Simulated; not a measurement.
# 1T-SnSeTe monolayer in a perpendicular field

Wanted: the out-of-plane response of the 1T-SnSeTe monolayer. A positive field points along +c.

Method: plane-wave DFT, PBE-D3(BJ), built-in PAW.

### Step 1. The starting structure

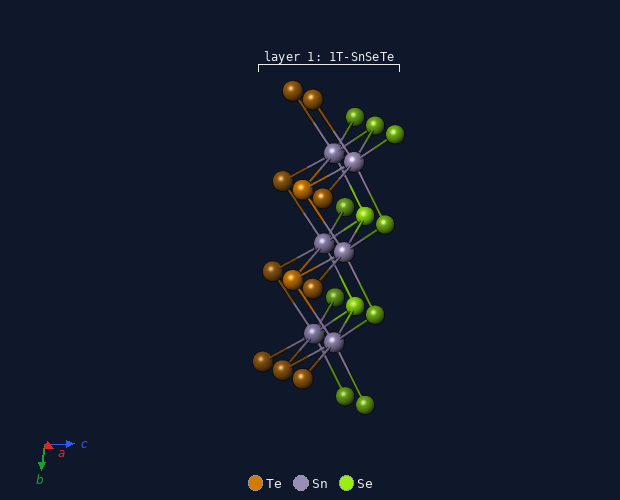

The cell as given, from the side, with the c axis across the page (tellurium orange, tin purple, selenium green). 1×2×1 cells are drawn. Some periodic images of atoms are drawn too.

The cell holds 3 atoms: 1 Te, 1 Sn and 1 Se. Cell: a = 3.827 Å, b = 3.827 Å, c = 36.171 Å, α = 90.0°, β = 90.0°, γ = 120.0°. Vacuum lies along c.

### Step 2. Relaxing the slab

The starting cell is a guess, so the in-plane lattice and the atoms are relaxed first, with the slab cut off from its images along the normal.

File input.yaml:

```yaml
crystal:
  lattice:
    - [3.8272765, 0.0, 0.0]
    - [-1.91363825, 3.3145186763, 0.0]
    - [0.0, 0.0, 36.1705878243]
  atoms:
    - { symbol: Te, position: [0.6666666667, 0.3333333333, 0.4644657721] }
    - { symbol: Sn, position: [0.0, 0.0, 0.5049578579] }
    - { symbol: Se, position: [0.3333333333, 0.6666666667, 0.5355342279] }
  periodic: [true, true, false]
kpoints:
  mp_grid: { grid: [12, 12, 1] }
hamiltonian:
  xc: pbe
  dispersion: d3bj
scf:
  occupations: { method: fermi_dirac, width: 0.05 }
  convergence: { dr2_threshold: 1.0e-09 }
relax:
  f_tol: 0.004
  max_steps: 90
  cell: {}
output:
  write_potential: true
  write_density: true
  volumetric_format: npy
```

Command:

```bash
$ dft run input.yaml --threads 2 --pin off --max-ram 3072MiB --backend cpu --events-out ev --progress --plain --runs-dir out
```

Numbers of over 12 decimals in the logs are rounded to 6 here.

The log of the run:

```text
Warning: relax.cell: scf.convergence.dr2_threshold = 1e-9 eV is looser than the 1.89849772781e-10 eV advised for a relaxation that steers and ends on the stress (1e-10 eV for each atom of the cell: 3, times the square of relax.cell.stress_2d_tol = 0.05 N/m over 12.6 Å (the atoms' height at the walk's start and 5 Å past either face), 3.978e-2 GPa, over a crystal's default 0.05). What an SCF threshold leaves in a stress goes as its square root, and in the free energy as the threshold itself, and one threshold admits the most on a small cell: [figures from the program's tests cut] Set scf.convergence.dr2_threshold to 1.89849772781e-10 eV or tighter. [rest of the remark cut]
Engine: dft, aarch64-unknown-linux-gnu
Pseudopotentials: kind: paw
Pseudopotential: Te, paw, valence charge 16, recommended cutoff 420 eV (normal), Te.paw
Pseudopotential: Sn, paw, valence charge 14, recommended cutoff 420 eV (normal), Sn.paw
Pseudopotential: Se, paw, valence charge 16, recommended cutoff 420 eV (normal), Se.paw
Functional definition: PBE
  parameter kappa = 0.804
  parameter beta = 0.066725
  exchange = pbe_x(kappa = kappa, mu = beta*pi^2/3)
  correlation = pbe_c(beta = beta)
Crystal: 3 atoms, lattice volume = 458.845 Å³
Basis set: ecut = 420 eV, 8941 PW (Γ), exchange–correlation on 54×54×486 points (8 copies of the dense FFT grid, shifted against one another)
Bands: 28, of which v1, the nominal top of the filled ones, is band 23 counted from 1 (22 counted from 0)
Symmetry: 6 space group operations
Space group: P3m1 (ITA 156), of the structure as read, at distance tolerance 7.7e-5 Å
k-points: 19 of 144 (time reversal used)
Non-local potential: Te, projectors of the file, l = 0: 2, l = 1: 2, l = 2: 2, l = 3: 2
Non-local potential: Sn, projectors of the file, l = 0: 2, l = 1: 2, l = 2: 2, l = 3: 2
Non-local potential: Se, projectors of the file, l = 0: 2, l = 1: 2, l = 2: 3, l = 3: 1
PAW form: soft (Blöchl's): semilocal exchange-correlation on the pseudo side does not see the compensation charge
PAW one-centre angular grid: Te, 590 points (default); XC on 64 Gauss nodes
PAW one-centre angular grid: Sn, 590 points (default); XC on 64 Gauss nodes
PAW one-centre angular grid: Se, 590 points (default); XC on 64 Gauss nodes
Initial density: superposition of atomic densities (neutral atoms: chi_scale 0, normalization atom), corrected by the library's trained network
Initial wavefunctions: pseudopotential atomic-orbital guess
Functional: x = pbe(κ = 0.804, μ = 0.219515), c = pbe(β = 0.066725)
SCF iter   1: F=—  HF=-18472.236648 eV  |F-HF|=—  |Δ(HF+E_count)|=         —  Δρ=1.23e-3  dr2=1.15e-2  ethr=1.77e-3  ⟨swp⟩=17.6  Hψ=4358  notcnv=0
preconditioner: auto → Resta (q_TF=auto, 1.860 Å⁻¹)  ε∞=1.5  [insulator: Δε(μ)=0.757 eV  Ē_g=10.301 eV  σ=0.050 eV  W_gap=1.00  n_scr=20 (ndim 8)  ℏωp=6.9 eV  f_vac=0.815  D(μ)=0.00/eV (n_scr^D=0)  ε∞_Penn≈1.5  vacuum switching on, ρ_ref=7.7e-3 e/Å³]
SCF iter   2: F=—  HF=-18472.238745 eV  |F-HF|=—  |Δ(HF+E_count)|=   2.10e-3  Δρ=7.64e-4  dr2=2.10e-2  ethr=2.50e-5  ⟨swp⟩=4.4  Hψ=1580  notcnv=0  defer=10
SCF iter   3: F=—  HF=-18472.237499 eV  |F-HF|=—  |Δ(HF+E_count)|=   1.25e-3  Δρ=5.19e-4  dr2=7.16e-3  ethr=2.50e-5  ⟨swp⟩=4.7  Hψ=1151  notcnv=0  defer=10
SCF iter   4: F=—  HF=-18472.237360 eV  |F-HF|=—  |Δ(HF+E_count)|=   1.39e-4  Δρ=2.29e-4  dr2=1.03e-3  ethr=1.56e-5  ⟨swp⟩=3.2  Hψ=736  notcnv=0  defer=10
SCF iter   5: F=—  HF=-18472.237379 eV  |F-HF|=—  |Δ(HF+E_count)|=   1.90e-5  Δρ=8.08e-5  dr2=1.34e-4  ethr=2.24e-6  ⟨swp⟩=2.6  Hψ=853  notcnv=0  defer=10
SCF iter   6: F=—  HF=-18472.237392 eV  |F-HF|=—  |Δ(HF+E_count)|=   1.29e-5  Δρ=2.72e-5  dr2=4.17e-6  ethr=2.91e-7  ⟨swp⟩=2.9  Hψ=897  notcnv=0  defer=10
SCF iter   7: F=—  HF=-18472.237440 eV  |F-HF|=—  |Δ(HF+E_count)|=   4.79e-5  Δρ=7.43e-6  dr2=3.56e-7  ethr=9.06e-9  ⟨swp⟩=3.9  Hψ=1163  notcnv=0  defer=10
SCF iter   8: F=—  HF=-18472.237440 eV  |F-HF|=—  |Δ(HF+E_count)|=   1.44e-7  Δρ=2.09e-6  dr2=1.64e-8  ethr=7.75e-10  ⟨swp⟩=3.0  Hψ=989  notcnv=0  defer=10
SCF iter   9: F=—  HF=-18472.237440 eV  |F-HF|=—  |Δ(HF+E_count)|=   7.00e-8  Δρ=5.56e-7  dr2=1.49e-9  ethr=3.56e-11  ⟨swp⟩=3.7  Hψ=1194  notcnv=0  defer=10
SCF iter  10: F=-18472.237440 eV  HF=-18472.237440 eV  |F-HF|=2.91e-11  |Δ(HF+E_count)|=   1.08e-8  Δρ=1.26e-7  dr2=1.13e-10  ethr=2.17e-12  ⟨swp⟩=12.5  Hψ=3892  notcnv=0
SCF 1 converged in 10 iterations: F = -18472.237440 eV  dr2 = 1.13e-10
  greatest PAW one-centre occupation: 1.000 electrons in one spin orbital (limit 2), on the Se atom at site 2 (counted from 0), in its partial waves of l = 2
relax step   1: F+E_penalty+E_count = -18472.23743985 eV  Δ(F+E_penalty+E_count) = +0.000e0 eV  max|allowed force component| = 5.367e0 eV/Å  Δτ_max = 0.0000 Å  P = +17.581 N/m  Ω = 458.845 Å³  fix = [c, alpha, beta]  reactions: c +0.000 N/m  (10 SCF iters, accepted)
Crystal: 3 atoms, lattice volume = 466.539 Å³
Basis set: ecut = 420 eV, 9181 PW (Γ), exchange–correlation on 54×54×486 points (8 copies of the dense FFT grid, shifted against one another)
Initial density: handed on by an earlier stage of this run
Initial wavefunctions: those handed on with the density
iter 1 solved again at ethr=1.54e-4 eV; its pass at ethr=3.10e-3 eV (dr2=7.09e-2 eV) is discarded
SCF iter   1: F=—  HF=-18473.921327 eV  |F-HF|=—  |Δ(HF+E_count)|=         —  Δρ=3.73e-3  dr2=6.95e-2  ethr=1.54e-4  ⟨swp⟩=3.1  Hψ=4162  notcnv=0
preconditioner: auto → LDOS  [insulator: Δε(μ)=0.122 eV  Ē_g=9.694 eV  σ=0.050 eV  W_gap=0.50  n_scr=20 (ndim 8)  ℏωp=6.9 eV  f_vac=0.805  D(μ)=0.54/eV (n_scr^D=4)  ε∞_Penn≈1.5  β→1.0]
SCF iter   2: F=—  HF=-18473.918219 eV  |F-HF|=—  |Δ(HF+E_count)|=   3.11e-3  Δρ=1.58e-3  dr2=4.81e-2  ethr=1.51e-4  ⟨swp⟩=4.4  Hψ=1310  notcnv=0
SCF iter   3: F=—  HF=-18473.907879 eV  |F-HF|=—  |Δ(HF+E_count)|=   1.03e-2  Δρ=5.88e-4  dr2=5.16e-3  ethr=1.04e-4  ⟨swp⟩=4.5  Hψ=1222  notcnv=0
SCF iter   4: F=—  HF=-18473.906939 eV  |F-HF|=—  |Δ(HF+E_count)|=   9.40e-4  Δρ=1.31e-4  dr2=9.76e-5  ethr=1.12e-5  ⟨swp⟩=2.6  Hψ=986  notcnv=0  defer=1
SCF iter   5: F=—  HF=-18473.906969 eV  |F-HF|=—  |Δ(HF+E_count)|=   3.05e-5  Δρ=3.47e-5  dr2=1.80e-5  ethr=2.12e-7  ⟨swp⟩=3.2  Hψ=1135  notcnv=0  defer=1
SCF iter   6: F=—  HF=-18473.906968 eV  |F-HF|=—  |Δ(HF+E_count)|=   1.10e-6  Δρ=1.19e-5  dr2=6.68e-7  ethr=3.90e-8  ⟨swp⟩=3.0  Hψ=1122  notcnv=0  defer=1
SCF iter   7: F=—  HF=-18473.907033 eV  |F-HF|=—  |Δ(HF+E_count)|=   6.43e-5  Δρ=3.79e-6  dr2=1.55e-7  ethr=1.45e-9  ⟨swp⟩=3.2  Hψ=1141  notcnv=0  defer=1
[...]
SCF 3 converged in 9 iterations: F = -18474.508888 eV  dr2 = 4.59e-10
relax step   3: F+E_penalty+E_count = -18474.50888752 eV  Δ(F+E_penalty+E_count) = -6.019e-1 eV  max|allowed force component| = 7.502e-1 eV/Å  Δτ_max = 0.1948 Å  P = +2.781 N/m  Ω = 466.535 Å³  energy of the carried Pulay correction = -4.956e-4 eV  fix = [c, alpha, beta]  reactions: c +0.000 N/m  (9 SCF iters, accepted)
[...]
relax step   4: F+E_penalty+E_count = -18474.53117260 eV  Δ(F+E_penalty+E_count) = -2.229e-2 eV  max|allowed force component| = 5.749e-1 eV/Å  Δτ_max = 0.1747 Å  P = +0.034 N/m  Ω = 471.371 Å³  energy of the carried Pulay correction = -8.031e-4 eV  fix = [c, alpha, beta]  reactions: c +0.000 N/m  (9 SCF iters, accepted)
[...]
relax step   5: F+E_penalty+E_count = -18474.57973454 eV  Δ(F+E_penalty+E_count) = -4.856e-2 eV  max|allowed force component| = 2.670e-1 eV/Å  Δτ_max = 0.0864 Å  P = +0.296 N/m  Ω = 478.465 Å³  energy of the carried Pulay correction = -1.248e-3 eV  fix = [c, alpha, beta]  reactions: c +0.000 N/m  (8 SCF iters, accepted)
[...]
relax step   6: F+E_penalty+E_count = -18474.58490028 eV  Δ(F+E_penalty+E_count) = -5.166e-3 eV  max|allowed force component| = 1.033e-1 eV/Å  Δτ_max = 0.0441 Å  P = +0.235 N/m  Ω = 484.425 Å³  energy of the carried Pulay correction = -1.617e-3 eV  fix = [c, alpha, beta]  reactions: c +0.000 N/m  (8 SCF iters, accepted)
[...]
relax step   7: F+E_penalty+E_count = -18474.58606986 eV  Δ(F+E_penalty+E_count) = -1.170e-3 eV  max|allowed force component| = 2.397e-2 eV/Å  Δτ_max = 0.0119 Å  P = +0.066 N/m  Ω = 484.646 Å³  energy of the carried Pulay correction = -1.631e-3 eV  fix = [c, alpha, beta]  reactions: c +0.000 N/m  (7 SCF iters, accepted)
[...]
relax step   8: F+E_penalty+E_count = -18474.58609528 eV  Δ(F+E_penalty+E_count) = -2.543e-5 eV  max|allowed force component| = 4.089e-3 eV/Å  Δτ_max = 0.0018 Å  P = +0.003 N/m  Ω = 485.207 Å³  energy of the carried Pulay correction = -1.665e-3 eV  fix = [c, alpha, beta]  reactions: c +0.000 N/m  (6 SCF iters, accepted)
[...]
relax step   9: F+E_penalty+E_count = -18474.58609011 eV  Δ(F+E_penalty+E_count) = +5.168e-6 eV  max|allowed force component| = 1.914e-3 eV/Å  Δτ_max = 0.0005 Å  P = -0.002 N/m  Ω = 485.304 Å³  energy of the carried Pulay correction = -1.671e-3 eV  fix = [c, alpha, beta]  reactions: c -0.000 N/m  (4 SCF iters, accepted)
Initial wavefunctions: pseudopotential atomic-orbital guess (no wavefunctions were taken with the density)
iter 1 solved again at ethr=3.92e-6 eV; its pass at ethr=3.10e-3 eV (dr2=1.80e-3 eV) is discarded
SCF iter   1: F=—  HF=-18474.576461 eV  |F-HF|=—  |Δ(HF+E_count)|=         —  Δρ=2.28e-4  dr2=6.92e-6  ethr=3.92e-6  ⟨swp⟩=4.8  Hψ=5559  notcnv=0
eigensolver tolerance schedule: the retry pair's looser diagonalisation over-reported the residual by 259.77 of it (diagonalisation noise at 0.49 of the residual, at the tolerance the schedule requests for it); recorded, not acted on — ethr = c·dr2/N_el stays at c = 1.0e-1
preconditioner: auto → LDOS  [insulator: Δε(μ)=0.124 eV  Ē_g=8.902 eV  σ=0.050 eV  W_gap=0.55  n_scr=20 (ndim 8)  ℏωp=6.7 eV  f_vac=0.794  D(μ)=1.04/eV (n_scr^D=6)  ε∞_Penn≈1.6  β→1.0]
SCF iter   2: F=—  HF=-18474.587055 eV  |F-HF|=—  |Δ(HF+E_count)|=   1.06e-2  Δρ=9.80e-6  dr2=2.20e-6  ethr=1.50e-8  ⟨swp⟩=4.9  Hψ=1522  notcnv=0
SCF iter   3: F=—  HF=-18474.587087 eV  |F-HF|=—  |Δ(HF+E_count)|=   3.18e-5  Δρ=6.86e-6  dr2=3.21e-7  ethr=4.78e-9  ⟨swp⟩=3.2  Hψ=1111  notcnv=0
SCF iter   4: F=—  HF=-18474.587115 eV  |F-HF|=—  |Δ(HF+E_count)|=   2.78e-5  Δρ=2.61e-6  dr2=7.95e-8  ethr=6.99e-10  ⟨swp⟩=2.9  Hψ=1058  notcnv=0
SCF iter   5: F=—  HF=-18474.587116 eV  |F-HF|=—  |Δ(HF+E_count)|=   1.39e-6  Δρ=8.28e-7  dr2=2.87e-9  ethr=1.73e-10  ⟨swp⟩=3.5  Hψ=1008  notcnv=0
SCF iter   6: F=-18474.587117 eV  HF=-18474.587117 eV  |F-HF|=5.76e-8  |Δ(HF+E_count)|=   5.97e-7  Δρ=1.63e-7  dr2=4.59e-10  ethr=2.17e-12  ⟨swp⟩=17.3  Hψ=4379  notcnv=0
SCF 10 converged in 6 iterations: F = -18474.587117 eV  dr2 = 4.59e-10
relax step  10: F+E_penalty+E_count = -18474.58711693 eV  Δ(F+E_penalty+E_count) = -1.027e-3 eV  max|allowed force component| = 1.729e-3 eV/Å  Δτ_max = 0.0000 Å  P = -0.018 N/m  Ω = 485.304 Å³  fix = [c, alpha, beta]  reactions: c -0.000 N/m  stress off target by 1.81e-2 N/m on what of the cell is left free  SCF on the basis re-selected at this cell (its energy is not comparable with the rows above)  (6 SCF iters)
basis re-selected at this cell: Δ(F+E_penalty+E_count) = -1.027e-3 eV, ΔP = -0.016 N/m vs the last step (what re-selecting the basis moved, of the pressure what is left beyond the Pulay correction that the steps carried, after the strain that the cell walked since its last selection, with what the two solves' SCF thresholds leave and, on support functions, any second-order correction that the steps lacked; it is no m [...]
WARN: The input density's exchange-correlation potential varies sharply where the density is thin. Do not read a vacuum level from v_tot or v_xc, or from such a field of the output density. On a cell that repeats whose density bears no net charge and no dipole along the vacuum's axis use v_es (v_loc + v_h of the components); under efield.dipole_correction with no amplitude use v_es + v_field, which holds any external [...]
SCF converged after 6 iterations
Free energy (F): -18474.587117 eV
Harris-Foulkes:  -18474.587117 eV  (|F-HF|=5.76e-8)
Internal energy: -18474.578204 eV  (E = F + TS)
E sigma→0 (E₀):  -18474.582661 eV
Entropy (-TS):   -0.008913 eV (-2.971 meV/atom)
Fermi energy:    -5.109078 eV
--- Per-component energies (eV) ---
  E_band       = -1373.892178
  E_kinetic    = 485.319275
  E_local      = -108850.295307  (includes V_loc(G=0)·N_el)
  E_nonlocal   = -937.047215
  E_hartree    = 54373.346620
  E_xc         = -609.333311
  E_vxc        = -296.333086  (∫ρ·V_xc dr)
  E_paw        = -10713.734715  (= ΣΔE_a)
  E_vpaw       = -522.225619  (= ΣTr[D̂ρ^β])
  E_aug_tail   = -0.000793  (compensation charges beyond the density's cutoff)
  E_ewald      = 47777.986968
  E_disp       = -0.819727  (pairwise vdW)
  E_smearing   = -0.008913  (= −TS)
  E_closure    = -0.000000  (closes the sum)
  Σ components = -18474.587117   (vs F -18474.587117, Δ=0.00e0)
--- Forces (eV/Å), atoms counted from 1 ---
  atom   1  Te    -0.00000000     0.00000000     0.00097004
  atom   2  Sn     0.00000000     0.00000000    -0.00172947
  atom   3  Se     0.00000000     0.00000000     0.00075848
  max |Σ_I F_I| component: 9.55e-7 eV/Å
--- 2D stress c σ (N/m, compression-positive) ---
       -0.018129       0.000000       0.000000
        0.000000      -0.018129       0.000000
        0.000000       0.000000      -0.000000
  P = ½ c Tr σ = -0.0181 N/m
--- Band table (eV; the first three rows and the last of 19) ---
  k-point 0: bands = [... 19 lower, -6.3140, -6.3140, -4.9860, -4.9860, -4.3938, -2.3000, -1.4893, -1.4893, ... 1 higher]
  k-point 1: bands = [... 19 lower, -6.8284, -6.4491, -5.5582, -5.0402, -3.9935, -2.0120, -1.5145, -1.3343, ... 1 higher]
  k-point 2: bands = [... 19 lower, -6.8992, -6.7715, -6.4571, -5.1896, -3.7519, -2.1030, -0.9858, -0.8599, ... 1 higher]
  k-point 18: bands = [... 19 lower, -9.0474, -8.8746, -6.7021, -6.4065, -4.4326, -1.3018, -0.7857, 0.0315, ... 1 higher]
  the weakly bound empty levels are not read free of the cell's end (no_gap_told)
--- Relaxed structure (9 steps of the walk, 9 accepted, 1 SCFs on fresh bases) ---
  F+E_penalty+E_count = -18474.58711693 eV   max|allowed force component| = 1.729e-3 eV/Å   (the final SCF, on the basis selected at the relaxed cell)
  cell:  # Å, volume = 485.3044 Å³
    - [3.936081, 4.026565759713031e-18, 0]
    - [-1.968040, 3.408746, 0]
    - [0, 0, 36.1705878243]
  atoms:
    - { symbol: Te, position: [0.666667, 0.333333, 0.452998] }
    - { symbol: Sn, position: [-2.1525610398521846e-19, 0, 0.504342] }
    - { symbol: Se, position: [0.333333, 0.666667, 0.547618] }
```

Run time: 1.7 min. Hardware: 2 threads of Arm Neoverse V2, shared host; peak memory 0.76 GiB.

Relaxation path:

```
step  energy less that of the first step (eV)  largest force component (eV/Å)  volume (Å³)
   1                                   0.0000                          5.3673       458.84
   2                                  -1.6696                          3.0782       466.54
   3                                  -2.2714                          0.7502       466.53
   4                                  -2.2937                          0.5749       471.37
   5                                  -2.3423                          0.2670       478.46
   6                                  -2.3475                          0.1033       484.42
   7                                  -2.3486                          0.0240       484.65
   8                                  -2.3487                          0.0041       485.21
   9                                  -2.3486                          0.0019       485.30
 10*                                  -2.3497                          0.0017       485.30
```

Relaxation steps marked * repeat the geometry before them on a plane-wave basis chosen anew for their cell, so energy and pressure can jump there.

Forces are held to the 6 operations that the run works with; a distortion that breaks them can't arise in this run.

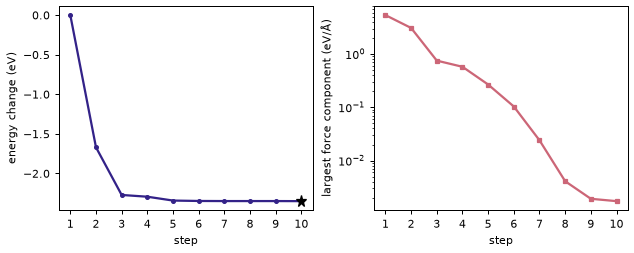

Energy and largest force along the relaxation. Stars mark steps on a basis chosen anew.

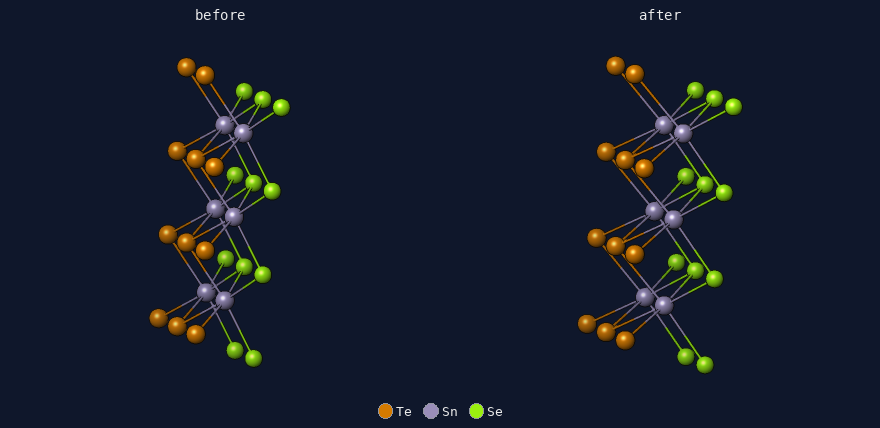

Before and after, at one scale.

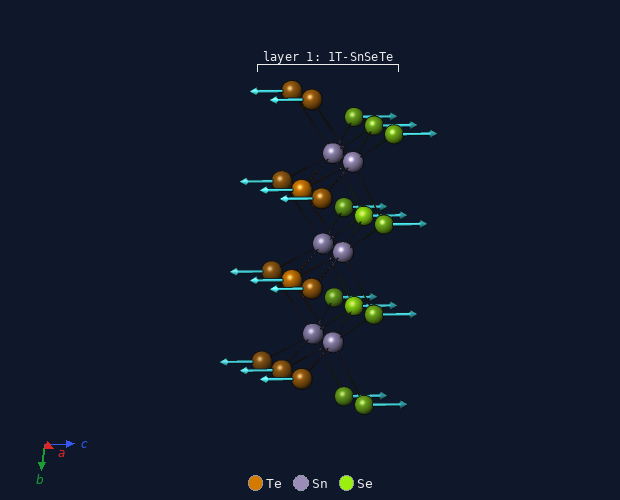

Displacements in the relaxation, exaggerated, measured against the changing cell; the longest in the cell stands for 0.44 Å. 1×2×1 cells are drawn. Some periodic images of atoms are drawn too.

```
cell as run  before  after  change
      a (Å)   3.827  3.936  +2.8 %
      b (Å)   3.827  3.936  +2.8 %
```

The atoms that moved most (Å, along periodic axes as changes of fractional coordinates times the final cell, across vacuum about the mean position):

```
atom     dx     dy      dz  length
 Se3  0.000  0.000   0.437   0.437
 Te1  0.000  0.000  -0.415   0.415
 Sn2  0.000  0.000  -0.022   0.022
```

Final coordinates:

```cif
data_structure
_symmetry_space_group_name_H-M 'P 1'
_symmetry_Int_Tables_number 1
_cell_length_a 3.9361
_cell_length_b 3.9361
_cell_length_c 36.1706
_cell_angle_alpha 90.000
_cell_angle_beta 90.000
_cell_angle_gamma 120.000
_cell_volume 485.30
loop_
_atom_site_label
_atom_site_type_symbol
_atom_site_fract_x
_atom_site_fract_y
_atom_site_fract_z
_atom_site_occupancy
Te1 Te 0.66667 0.33333 0.45300 1
Sn2 Sn 0.00000 0.00000 0.50434 1
Se3 Se 0.33333 0.66667 0.54762 1
```

Numbers from this step:

* energy at zero smearing: -18474.5827 eV

The lattice constant a goes from 3.827 to 3.936 Å.

(Part 1 of 2 ends here.)

[Logs are printed without paths, hosts, clocks, repeated set-up lines and the standing remarks that a program may print on its own settings, such as how far it seeks lower states.]

[Hosts, paths, dates, database ids (printed as entryN), source tags and the programs' standing remarks are cut or masked in the printed files.]

[Maps of the electrostatic potential energy from the program leave out the sawtooth potential of an applied field or a dipole correction, so their vacuum need not be flat; planar profiles and work functions include it.]
